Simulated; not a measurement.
# Zr3SnO8: the cell at several levels of theory, part 3 of 3

The system is Zr3SnO8 in the cubic fluorite host structure, a generated structure that needn't be the ground state.

Plane waves.

## Step 4: PBEsol: cell and atoms

The cell of step 2 is the starting point.

File input.yaml:

```yaml
crystal:
  lattice:
    - [3.6509472121, -5.1249431403, 0.0]
    - [3.6509472121, 5.1249431403, 0.0]
    - [0.0, 0.0, 3.596685022]
  atoms:
    - { symbol: Zr, position: [0.0, 0.0, 0.0] }
    - { symbol: O, position: [0.3753712868, 0.6246287132, 0.5] }
    - { symbol: O, position: [0.1261920727, 0.8738079273, 0.5] }
    - { symbol: Zr, position: [0.5, 0.0, 0.5] }
    - { symbol: O, position: [0.8743924046, 0.6249929557, 0.0] }
    - { symbol: O, position: [0.6249929557, 0.8743924046, 0.0] }
    - { symbol: Zr, position: [0.0, 0.5, 0.5] }
    - { symbol: O, position: [0.3750070443, 0.1256075954, 0.0] }
    - { symbol: O, position: [0.1256075954, 0.3750070443, 0.0] }
    - { symbol: Sn, position: [0.5, 0.5, 0.0] }
    - { symbol: O, position: [0.8738079273, 0.1261920727, 0.5] }
    - { symbol: O, position: [0.6246287132, 0.3753712868, 0.5] }
kpoints:
  mp_grid: { grid: [4, 4, 6] }
hamiltonian:
  xc: pbesol
scf:
  occupations: { method: fermi_dirac, width: 0.02 }
relax:
  f_tol: 0.005
  cell: {}
```

Output:

```text
Engine: dft, x86_64-unknown-linux-gnu
Pseudopotentials: kind: paw
Pseudopotential: Zr, paw, valence charge 12, recommended cutoff 420 eV (normal), Zr.paw
Pseudopotential: O, paw, valence charge 6, recommended cutoff 420 eV (normal), O.paw
Pseudopotential: Sn, paw, valence charge 14, recommended cutoff 420 eV (normal), Sn.paw
Functional definition: PBEsol
  exchange = pbesol_x
  correlation = pbesol_c
Crystal: 12 atoms, lattice volume = 134.594 Å³
Basis set: ecut = 420 eV, 2593 PW (Γ), exchange–correlation on 90×90×50 points (8 copies of the dense FFT grid, shifted against one another)
Bands: 61, of which v1, the nominal top of the filled ones, is band 49 counted from 1 (48 counted from 0)
Symmetry: 8 space group operations
Space group: Cmmm (ITA 65), of the structure as read, at distance tolerance 5.1e-5 Å
k-points: 28 of 96
Non-local potential: Zr, projectors of the file, l = 0: 3, l = 1: 2, l = 2: 2, l = 3: 2
Non-local potential: O, projectors of the file, l = 0: 2, l = 1: 2, l = 2: 1
Non-local potential: Sn, projectors of the file, l = 0: 2, l = 1: 2, l = 2: 2, l = 3: 2
PAW form: soft (Blöchl's): semilocal exchange-correlation on the pseudo side does not see the compensation charge
PAW frozen core: Zr, regenerated for the run's functional, and the local potential with it (the file was generated under x = pbe(κ = 0.804, μ = 0.2195149727645171), c = pbe(β = 0.06672455060314922))
PAW frozen core: O, regenerated for the run's functional, and the local potential with it (the file was generated under x = pbe(κ = 0.804, μ = 0.2195149727645171), c = pbe(β = 0.06672455060314922))
PAW frozen core: Sn, regenerated for the run's functional, and the local potential with it (the file was generated under x = pbe(κ = 0.804, μ = 0.2195149727645171), c = pbe(β = 0.06672455060314922))
PAW one-centre angular grid: Zr, 590 points (default); XC on 64 Gauss nodes
PAW one-centre angular grid: O, 110 points (default); XC on 64 Gauss nodes
PAW one-centre angular grid: Sn, 590 points (default); XC on 64 Gauss nodes
Initial density: superposition of atomic densities (neutral atoms: chi_scale 0, normalization atom), corrected by the library's trained network
Initial wavefunctions: pseudopotential atomic-orbital guess
Functional: x = pbesol(κ = 0.804, μ = 0.12345679012345678), c = pbesol(β = 0.046)
SCF iter   1: F=—  HF=-22837.533734 eV  |F-HF|=—  |Δ(HF+E_count)|=         —  Δρ=1.60e-2  dr2=2.75e-1  ethr=1.77e-3  ⟨swp⟩=6.3  Hψ=6129  notcnv=0  defer=1
preconditioner: auto → Resta (q_TF=auto, 2.588 Å⁻¹)  ε∞=4.4  [insulator: Δε(μ)=1.904 eV  Ē_g=16.662 eV  σ=0.020 eV  W_gap=1.00  n_scr=36 (ndim 8)  ℏωp=30.7 eV  f_vac=0.029  D(μ)=0.00/eV (n_scr^D=0)  ε∞_Penn≈4.4]
SCF iter   2: F=—  HF=-22837.466191 eV  |F-HF|=—  |Δ(HF+E_count)|=   6.75e-2  Δρ=3.87e-3  dr2=1.55e-2  ethr=2.80e-4  ⟨swp⟩=2.0  Hψ=2937  notcnv=0  defer=140
SCF iter   3: F=—  HF=-22837.463080 eV  |F-HF|=—  |Δ(HF+E_count)|=   3.11e-3  Δρ=1.72e-3  dr2=3.19e-3  ethr=1.58e-5  ⟨swp⟩=2.0  Hψ=2483  notcnv=0  defer=140
SCF iter   4: F=—  HF=-22837.462738 eV  |F-HF|=—  |Δ(HF+E_count)|=   3.42e-4  Δρ=5.65e-4  dr2=4.04e-4  ethr=3.26e-6  ⟨swp⟩=2.1  Hψ=2728  notcnv=0  defer=140
SCF iter   5: F=—  HF=-22837.462499 eV  |F-HF|=—  |Δ(HF+E_count)|=   2.39e-4  Δρ=2.52e-4  dr2=7.96e-5  ethr=4.12e-7  ⟨swp⟩=2.0  Hψ=2429  notcnv=0  defer=140
SCF iter   6: F=—  HF=-22837.462732 eV  |F-HF|=—  |Δ(HF+E_count)|=   2.33e-4  Δρ=5.96e-5  dr2=5.54e-6  ethr=8.13e-8  ⟨swp⟩=2.0  Hψ=2449  notcnv=0  defer=140
SCF iter   7: F=—  HF=-22837.462738 eV  |F-HF|=—  |Δ(HF+E_count)|=   6.17e-6  Δρ=4.04e-5  dr2=1.91e-6  ethr=5.66e-9  ⟨swp⟩=2.0  Hψ=2431  notcnv=0  defer=140
SCF iter   8: F=—  HF=-22837.462738 eV  |F-HF|=—  |Δ(HF+E_count)|=   2.31e-7  Δρ=1.70e-5  dr2=3.13e-7  ethr=1.95e-9  ⟨swp⟩=2.0  Hψ=2459  notcnv=0  defer=140
SCF iter   9: F=-22837.462738 eV  HF=-22837.462738 eV  |F-HF|=7.39e-9  |Δ(HF+E_count)|=   7.27e-8  Δρ=3.79e-6  dr2=1.50e-8  ethr=1.02e-10  ⟨swp⟩=4.5  Hψ=5286  notcnv=0
SCF 1 converged in 9 iterations: F = -22837.462738 eV  dr2 = 1.50e-8
relax step   1: F+E_penalty+E_count = -22837.46273834 eV  Δ(F+E_penalty+E_count) = +0.000e0 eV  max|allowed force component| = 1.036e-2 eV/Å  Δτ_max = 0.0000 Å  P = -7.078 GPa  Ω = 134.594 Å³  (9 SCF iters, dr2 threshold 1.00e-7 eV, accepted)
Crystal: 12 atoms, lattice volume = 129.680 Å³
Basis set: ecut = 420 eV, 2511 PW (Γ), exchange–correlation on 90×90×50 points (8 copies of the dense FFT grid, shifted against one another)
Initial density: handed on by an earlier stage of this run
Initial wavefunctions: those handed on with the density
iter 1 solved again at ethr=4.96e-5 eV; its pass at ethr=3.10e-3 eV (dr2=4.86e-2 eV) is discarded
SCF iter   1: F=—  HF=-22837.587606 eV  |F-HF|=—  |Δ(HF+E_count)|=         —  Δρ=6.17e-3  dr2=4.90e-2  ethr=4.96e-5  ⟨swp⟩=2.8  Hψ=8641  notcnv=0
preconditioner: auto → Resta (q_TF=auto, 2.604 Å⁻¹)  ε∞=4.4  [insulator: Δε(μ)=2.215 eV  Ē_g=16.994 eV  σ=0.020 eV  W_gap=1.00  n_scr=36 (ndim 8)  ℏωp=31.3 eV  f_vac=0.019  D(μ)=0.00/eV (n_scr^D=0)  ε∞_Penn≈4.4]
SCF iter   2: F=—  HF=-22837.575149 eV  |F-HF|=—  |Δ(HF+E_count)|=   1.25e-2  Δρ=1.85e-3  dr2=7.55e-3  ethr=4.96e-5  ⟨swp⟩=2.2  Hψ=2802  notcnv=0
SCF iter   3: F=—  HF=-22837.573802 eV  |F-HF|=—  |Δ(HF+E_count)|=   1.35e-3  Δρ=9.43e-4  dr2=1.92e-3  ethr=7.70e-6  ⟨swp⟩=2.0  Hψ=2623  notcnv=0
SCF iter   4: F=—  HF=-22837.573291 eV  |F-HF|=—  |Δ(HF+E_count)|=   5.11e-4  Δρ=3.43e-4  dr2=1.58e-4  ethr=1.96e-6  ⟨swp⟩=2.0  Hψ=2394  notcnv=0
SCF iter   5: F=—  HF=-22837.573590 eV  |F-HF|=—  |Δ(HF+E_count)|=   2.99e-4  Δρ=2.89e-4  dr2=9.42e-5  ethr=1.61e-7  ⟨swp⟩=2.0  Hψ=2601  notcnv=0
SCF iter   6: F=—  HF=-22837.573585 eV  |F-HF|=—  |Δ(HF+E_count)|=   5.77e-6  Δρ=4.55e-5  dr2=2.09e-6  ethr=9.61e-8  ⟨swp⟩=2.0  Hψ=2468  notcnv=0
SCF iter   7: F=-22837.573587 eV  HF=-22837.573588 eV  |F-HF|=5.43e-7  |Δ(HF+E_count)|=   2.94e-6  Δρ=2.67e-5  dr2=7.25e-7  ethr=1.22e-9  ⟨swp⟩=5.0  Hψ=5677  notcnv=0
SCF 2 converged in 7 iterations: F = -22837.573587 eV  dr2 = 7.25e-7
relax step   2: F+E_penalty+E_count = -22837.57358702 eV  Δ(F+E_penalty+E_count) = -1.108e-1 eV  max|allowed force component| = 9.196e-2 eV/Å  Δτ_max = 0.0019 Å  P = +1.768 GPa  Ω = 129.680 Å³  energy of the carried Pulay correction = +2.529e-2 eV  (7 SCF iters, dr2 threshold 1.20e-6 eV, accepted)
Crystal: 12 atoms, lattice volume = 130.609 Å³
Basis set: ecut = 420 eV, 2515 PW (Γ), exchange–correlation on 90×90×50 points (8 copies of the dense FFT grid, shifted against one another)
iter 1 solved again at ethr=2.46e-6 eV; its pass at ethr=3.10e-3 eV (dr2=2.41e-3 eV) is discarded
SCF iter   1: F=—  HF=-22837.574710 eV  |F-HF|=—  |Δ(HF+E_count)|=         —  Δρ=1.23e-3  dr2=2.29e-3  ethr=2.46e-6  ⟨swp⟩=2.1  Hψ=8409  notcnv=0
preconditioner: auto → Resta (q_TF=auto, 2.601 Å⁻¹)  ε∞=4.4  [insulator: Δε(μ)=2.141 eV  Ē_g=16.942 eV  σ=0.020 eV  W_gap=1.00  n_scr=36 (ndim 8)  ℏωp=31.2 eV  f_vac=0.025  D(μ)=0.00/eV (n_scr^D=0)  ε∞_Penn≈4.4]
SCF iter   2: F=—  HF=-22837.574314 eV  |F-HF|=—  |Δ(HF+E_count)|=   3.96e-4  Δρ=4.04e-4  dr2=3.90e-4  ethr=2.33e-6  ⟨swp⟩=2.0  Hψ=2416  notcnv=0
SCF iter   3: F=—  HF=-22837.574290 eV  |F-HF|=—  |Δ(HF+E_count)|=   2.40e-5  Δρ=2.01e-4  dr2=8.84e-5  ethr=3.98e-7  ⟨swp⟩=2.0  Hψ=2214  notcnv=0
SCF iter   4: F=—  HF=-22837.574280 eV  |F-HF|=—  |Δ(HF+E_count)|=   1.02e-5  Δρ=7.53e-5  dr2=7.61e-6  ethr=9.02e-8  ⟨swp⟩=2.0  Hψ=2372  notcnv=0
SCF iter   5: F=—  HF=-22837.574283 eV  |F-HF|=—  |Δ(HF+E_count)|=   3.04e-6  Δρ=5.55e-5  dr2=3.64e-6  ethr=1.22e-9  ⟨swp⟩=5.0  Hψ=5960  notcnv=0
SCF iter   6: F=-22837.574283 eV  HF=-22837.574283 eV  |F-HF|=9.38e-8  |Δ(HF+E_count)|=   8.97e-8  Δρ=1.06e-5  dr2=1.20e-7  ethr=1.22e-9  ⟨swp⟩=3.1  Hψ=6296  notcnv=0
SCF 3 converged in 6 iterations: F = -22837.574283 eV  dr2 = 1.20e-7
relax step   3: F+E_penalty+E_count = -22837.57428281 eV  Δ(F+E_penalty+E_count) = -6.958e-4 eV  max|allowed force component| = 1.510e-2 eV/Å  Δτ_max = 0.0048 Å  P = -0.077 GPa  Ω = 130.609 Å³  energy of the carried Pulay correction = +2.044e-2 eV  (6 SCF iters, dr2 threshold 1.20e-6 eV, accepted)
[... 9 lines left out ...]
relax step   4: F+E_penalty+E_count = -22837.57446647 eV  Δ(F+E_penalty+E_count) = -1.837e-4 eV  max|allowed force component| = 2.817e-3 eV/Å  Δτ_max = 0.0008 Å  P = -0.011 GPa  Ω = 130.577 Å³  energy of the carried Pulay correction = +2.061e-2 eV  (4 SCF iters, dr2 threshold 3.16e-8 eV, accepted)
[... 7 lines left out ...]
relax step   5: F+E_penalty+E_count = -22837.57451364 eV  Δ(F+E_penalty+E_count) = -4.717e-5 eV  max|allowed force component| = 2.387e-4 eV/Å  Δτ_max = 0.0001 Å  P = -0.001 GPa  Ω = 130.571 Å³  energy of the carried Pulay correction = +2.064e-2 eV  (3 SCF iters, dr2 threshold 3.47e-8 eV, accepted)
[... 11 lines left out ...]
relax step   6: F+E_penalty+E_count = -22837.55692132 eV  Δ(F+E_penalty+E_count) = +1.759e-2 eV  max|allowed force component| = 5.974e-4 eV/Å  Δτ_max = 0.0000 Å  P = -0.228 GPa  Ω = 130.571 Å³  stress off target by 2.30e-1 GPa  SCF on the basis re-selected at this cell (its energy is not comparable with the rows above)  (6 SCF iters)
[... 10 lines left out ...]
relax step   7: F+E_penalty+E_count = -22837.55762838 eV  Δ(F+E_penalty+E_count) = -7.071e-4 eV  max|allowed force component| = 3.368e-4 eV/Å  Δτ_max = 0.0001 Å  P = -0.003 GPa  Ω = 130.452 Å³  energy of the carried Pulay correction = +6.212e-4 eV  (4 SCF iters, dr2 threshold 1.33e-7 eV, accepted)
iter 1 solved again at ethr=6.25e-8 eV; its pass at ethr=3.10e-3 eV (dr2=6.12e-5 eV) is discarded
SCF iter   1: F=—  HF=-22837.556979 eV  |F-HF|=—  |Δ(HF+E_count)|=         —  Δρ=1.15e-5  dr2=1.08e-7  ethr=6.25e-8  ⟨swp⟩=4.0  Hψ=11343  notcnv=0
preconditioner: auto → Resta (q_TF=auto, 2.601 Å⁻¹)  ε∞=4.4  [insulator: Δε(μ)=2.154 eV  Ē_g=16.949 eV  σ=0.020 eV  W_gap=1.00  n_scr=36 (ndim 8)  ℏωp=31.2 eV  f_vac=0.024  D(μ)=0.00/eV (n_scr^D=0)  ε∞_Penn≈4.4]
SCF iter   2: F=—  HF=-22837.557209 eV  |F-HF|=—  |Δ(HF+E_count)|=   2.30e-4  Δρ=5.84e-6  dr2=4.68e-8  ethr=1.10e-10  ⟨swp⟩=3.0  Hψ=3517  notcnv=0
SCF iter   3: F=—  HF=-22837.557209 eV  |F-HF|=—  |Δ(HF+E_count)|=   2.44e-8  Δρ=3.99e-6  dr2=1.79e-8  ethr=4.78e-11  ⟨swp⟩=2.0  Hψ=2458  notcnv=0
SCF iter   4: F=—  HF=-22837.557209 eV  |F-HF|=—  |Δ(HF+E_count)|=   1.92e-9  Δρ=1.33e-6  dr2=2.01e-9  ethr=1.83e-11  ⟨swp⟩=2.0  Hψ=2472  notcnv=0
SCF iter   5: F=—  HF=-22837.557209 eV  |F-HF|=—  |Δ(HF+E_count)|=   1.05e-9  Δρ=7.13e-7  dr2=3.63e-10  ethr=2.05e-12  ⟨swp⟩=2.0  Hψ=2435  notcnv=0
SCF iter   6: F=-22837.557209 eV  HF=-22837.557209 eV  |F-HF|=7.28e-11  |Δ(HF+E_count)|=  2.26e-10  Δρ=3.23e-7  dr2=1.02e-10  ethr=1.00e-12  ⟨swp⟩=5.5  Hψ=6081  notcnv=0
SCF 8 converged in 6 iterations: F = -22837.557209 eV  dr2 = 1.02e-10
relax step   8: F+E_penalty+E_count = -22837.55720929 eV  Δ(F+E_penalty+E_count) = +4.191e-4 eV  max|allowed force component| = 2.900e-4 eV/Å  Δτ_max = 0.0000 Å  P = -0.007 GPa  Ω = 130.452 Å³  stress off target by 9.89e-3 GPa  SCF on the basis re-selected at this cell (its energy is not comparable with the rows above)  (6 SCF iters)
basis re-selected at this cell: Δ(F+E_penalty+E_count) = +4.191e-4 eV, ΔP = -0.004 GPa vs the last step (what re-selecting the basis moved, of the pressure what is left beyond the Pulay correction that the steps carried, after the strain that the cell walked since its last selection, with what the two solves' SCF thresholds leave and, on support functions, any second-order correction that the steps lacked; it is no measure of the basis error at this ecutwfc). This SCF's stress stands 9.89e-3 GPa from its target on what of the cell is left free (relax.cell.stress_tol is 5.00e-2 GPa) and its largest allowed force component is 2.90e-4 eV/Å (relax.f_tol is 5.00e-3 eV/Å): within both
SCF converged after 6 iterations
Free energy (F): -22837.557209 eV
Harris-Foulkes:  -22837.557209 eV  (|F-HF|=7.28e-11)
Internal energy: -22837.557209 eV  (E = F + TS)
E sigma→0 (E₀):  -22837.557209 eV
Fermi energy:    13.108651 eV
--- Per-component energies (eV) ---
  E_band       = -187.604615
  E_kinetic    = 2602.353216
  E_local      = -4600.392109  (includes V_loc(G=0)·N_el)
  E_nonlocal   = 589.803245
  E_hartree    = 1771.290107
  E_xc         = -1449.326260
  E_vxc        = -1424.817885  (∫ρ·V_xc dr)
  E_paw        = -13991.540640  (= ΣΔE_a)
  E_vpaw       = -897.151450  (= ΣTr[D̂ρ^β])
  E_aug_tail   = 0.019956  (compensation charges beyond the density's cutoff)
  E_ewald      = -7760.829028
  E_core_change = 1.064304  (= ΣΔE_core)
  E_smearing   = -0.000000  (= −TS)
  E_closure    = -0.000000  (closes the sum)
  Σ components = -22837.557209   (vs F -22837.557209, Δ=0.00e0)
--- Forces (eV/Å), atoms counted from 1 ---
  atom   1  Zr     0.00000000     0.00000000     0.00000000
  atom   2  O      0.00000000    -0.00027950     0.00000000
  atom   3  O      0.00000000     0.00015651     0.00000000
  atom   4  Zr    -0.00000000     0.00000000     0.00000000
  atom   5  O     -0.00029002     0.00000929     0.00000000
  atom   6  O     -0.00029002    -0.00000929     0.00000000
  atom   7  Zr     0.00000000     0.00000000     0.00000000
  atom   8  O      0.00029002     0.00000929     0.00000000
  atom   9  O      0.00029002    -0.00000929     0.00000000
  atom  10  Sn     0.00000000     0.00000000     0.00000000
  atom  11  O      0.00000000    -0.00015651     0.00000000
  atom  12  O      0.00000000     0.00027950     0.00000000
  max |Σ_I F_I| component: 1.08e-19 eV/Å
--- Stress (GPa, compression-positive) ---
       -0.009888       0.000000       0.000000
        0.000000      -0.005785       0.000000
        0.000000       0.000000      -0.004655
  P = ⅓ Tr σ = -0.0068 GPa (-0.068 kbar)
--- Band table (eV; the first three rows and the last of 28) ---
  k-point 0: bands = ["-35.9275", "-35.8139", "-35.8035", "-14.5380", "-14.2978", "-14.1757", "-13.9432", "-13.8505", "-13.8092", "-13.7916", "-13.7898", "-13.7776", "-8.5608", "-8.4340", "-8.2244", "-8.1738", "-8.1289", "-6.6155", "-5.3393", "-4.7899", "-4.5918", "-4.3467", "-4.3043", "-3.9923", "-3.5211", "5.0720", "6.9208", "6.9957", "7.0022", "7.7315", "7.8543", "7.8774", "7.9096", "8.1133", "8.6241", "8.8131", "8.9729", "9.1610", "9.5240", "9.7521", "9.8730", "10.2380", "10.4141", "11.0126", "11.0648", "11.3560", "11.3593", "11.4058", "12.0128", "14.3567", "15.5243", "15.5634", "16.0628", "16.3612", "16.4792", "16.6392", "18.0166", "18.6975", "19.0609", "19.8106", "20.0149"]
  k-point 1: bands = ["-35.9216", "-35.8105", "-35.7989", "-14.4739", "-14.2544", "-14.1598", "-14.0548", "-13.9127", "-13.9106", "-13.8476", "-13.8311", "-13.7977", "-8.4895", "-8.4167", "-8.3126", "-8.1671", "-8.1376", "-6.3848", "-5.1608", "-4.5806", "-4.4968", "-4.4707", "-4.3438", "-4.1016", "-3.6258", "5.0908", "6.8342", "7.1862", "7.2059", "7.2763", "7.4610", "7.7371", "8.0597", "8.1797", "8.2547", "8.7407", "8.9113", "9.6917", "9.7527", "10.0570", "10.1924", "10.3919", "10.6481", "10.6737", "10.8597", "10.9778", "11.1362", "11.4351", "11.9052", "14.7847", "15.8062", "15.8198", "16.1712", "16.3146", "16.4474", "16.9468", "18.0900", "18.7435", "18.7439", "19.3725", "19.4904"]
  k-point 2: bands = ["-35.9097", "-35.8038", "-35.7896", "-14.3188", "-14.2653", "-14.1607", "-14.1526", "-14.1413", "-14.1228", "-13.9054", "-13.8666", "-13.8027", "-8.4722", "-8.3874", "-8.3486", "-8.1550", "-8.1491", "-5.8573", "-4.8086", "-4.7134", "-4.5223", "-4.4862", "-4.3338", "-4.1605", "-3.6207", "4.8098", "6.4597", "6.5268", "7.4340", "7.5911", "7.5963", "7.8383", "8.1037", "8.1191", "8.5284", "8.8292", "9.1614", "9.5051", "9.5627", "9.8473", "10.0631", "10.1578", "10.5855", "10.9412", "11.2194", "11.2266", "11.3045", "11.4235", "11.7245", "15.4702", "16.0382", "16.0658", "16.2479", "16.4222", "16.6147", "17.0637", "18.0544", "18.4359", "18.7552", "18.8442", "18.9455"]
  k-point 27: bands = ["-35.9037", "-35.8004", "-35.7850", "-14.5677", "-14.4055", "-14.3939", "-14.1158", "-13.9242", "-13.9241", "-13.8957", "-13.8709", "-13.7974", "-8.6165", "-8.4113", "-8.2998", "-8.1672", "-8.1369", "-5.2376", "-5.1623", "-4.8481", "-4.4015", "-4.3742", "-4.0815", "-4.0728", "-4.0067", "4.1151", "6.2486", "7.1792", "7.8709", "7.9034", "7.9348", "7.9735", "8.0671", "8.3258", "8.3835", "8.8474", "9.1842", "9.2692", "9.5094", "9.8162", "10.1556", "10.2369", "10.3204", "10.4885", "10.8932", "10.9525", "11.3532", "12.0008", "12.0255", "14.1795", "15.7813", "16.1437", "16.2244", "16.4189", "16.6317", "18.0010", "18.3844", "18.5167", "18.5913", "18.9060", "19.4001"]
--- Relaxed structure (6 steps of the walk, 6 accepted, 2 SCFs on fresh bases) ---
  F+E_penalty+E_count = -22837.55720929 eV   max|allowed force component| = 2.900e-4 eV/Å   (the final SCF, on the basis selected at the relaxed cell)
  cell:  # Å, volume = 130.4522 Å³
    - [3.6129950443609027, -5.072030920058914, 0.0]
    - [3.6129950443609027, 5.072030920058914, 0.0]
    - [0.0, 0.0, 3.559361128202877]
  atoms:
    - { symbol: Zr, position: [6.455365733059694e-21, -7.5380492644511e-21, 0.0] }
    - { symbol: O, position: [0.37559080307469866, 0.6244091969253013, 0.5] }
    - { symbol: O, position: [0.12628666912197423, 0.8737133308780258, 0.5] }
    - { symbol: Zr, position: [0.5, 0.0, 0.5] }
    - { symbol: O, position: [0.873907328727231, 0.6248571002624792, 0.0] }
    - { symbol: O, position: [0.6248571002624792, 0.873907328727231, 0.0] }
    - { symbol: Zr, position: [0.0, 0.5, 0.5] }
    - { symbol: O, position: [0.37514289973752063, 0.12609267127276896, 0.0] }
    - { symbol: O, position: [0.12609267127276896, 0.37514289973752063, 0.0] }
    - { symbol: Sn, position: [0.5, 0.5, 0.0] }
    - { symbol: O, position: [0.8737133308780258, 0.12628666912197423, 0.5] }
    - { symbol: O, position: [0.6244091969253013, 0.37559080307469866, 0.5] }
```

Run time: 17 s. Hardware: 1 × NVIDIA H100 80GB HBM3 with 2 threads of AMD EPYC 7R13 (Zen 3), shared host; peak host memory 1.2 GiB.

The path of the relaxation:

| step | energy change (meV/atom) | largest force (eV/Å) | pressure (GPa) | volume (Å³/atom) |
| --- | --- | --- | --- | --- |
| 1 | 0.0 | 0.0104 | -7.08 | 11.216 |
| 2 | -9.2 | 0.0920 | 1.77 | 10.807 |
| 3 | -9.3 | 0.0151 | -0.08 | 10.884 |
| 4 | -9.3 | 0.0028 | -0.01 | 10.881 |
| 5 | -9.3 | 0.0002 | 0.00 | 10.881 |
| 6 | -7.8 | 0.0006 | -0.23 | 10.881 |
| 7 | -7.9 | 0.0003 | 0.00 | 10.871 |
| 8 | -7.9 | 0.0003 | -0.01 | 10.871 |

Step 6 solves the same cell on a plane-wave basis chosen anew, so the energy can jump there without a move.

The table lists every geometry solved, with passes on a fresh basis, whose energies don't compare exactly with the rows above.

|  | before | after | change |
| --- | --- | --- | --- |
| a (Å) | 7.302 | 7.226 | -1.04 % |
| b (Å) | 10.250 | 10.144 | -1.03 % |
| c (Å) | 3.597 | 3.559 | -1.04 % |
| volume (Å³/atom) | 11.216 | 10.871 | -3.08 % |
| shortest distance (Å) | 2.206 | 2.182 | -1.09 % |
| space group | Cmmm | Cmmm | same |

## Step 5: The cells side by side

The summary covers parts 1 to 3.

```
 level  a (Å)   b (Å)  c (Å)  volume (Å³/atom)  space group  SCF geometries
   PBE  7.302  10.250  3.597            11.216         Cmmm               9
r2SCAN  7.237  10.175  3.575            10.967         Cmmm               6
PBEsol  7.226  10.144  3.559            10.871         Cmmm               8
```

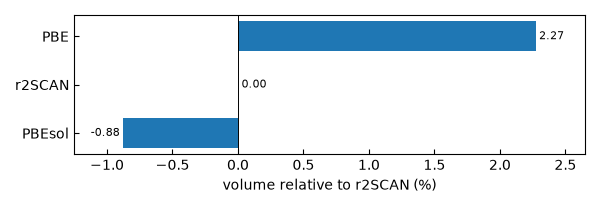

Relaxed volume of each level against r2SCAN.

**Reading.** From the start to the first minimum the volume moved by +13.8 %. The volume runs from PBEsol (least) to PBE (most), a spread of 3.2 %, or 1.0 % in length if all axes shared it alike.
